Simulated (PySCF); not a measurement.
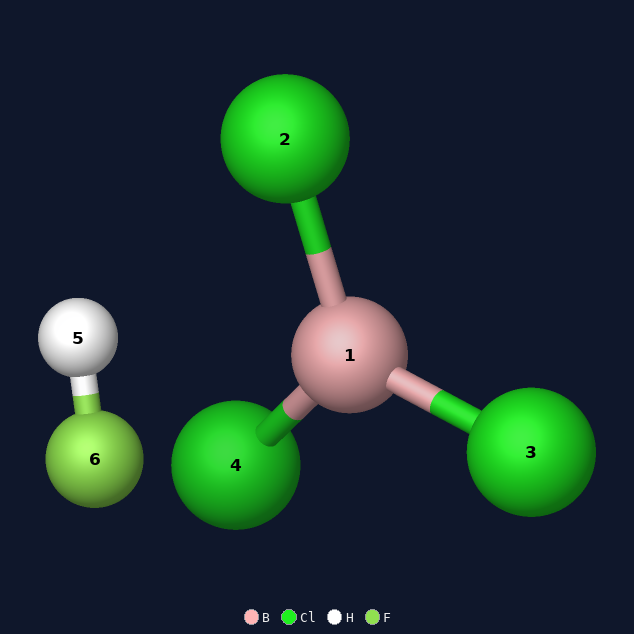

Numbered structure. The computed structure is the end point of a PBE0-D4/def2-TZVP optimisation. No frequency run is at hand to confirm it as a minimum.

### What is the geometry at B1?

B1 has 3 neighbours (Cl2 at 1.75, Cl3 at 1.73, Cl4 at 1.73 Å); the arrangement is trigonal planar.

Time and hardware: the PBE0-D4/def2-TZVP run behind this (6 atoms in its input) took 2.6 min of wall time on 4 threads of Arm Neoverse V2. The host was shared with other jobs, which can slow a run.
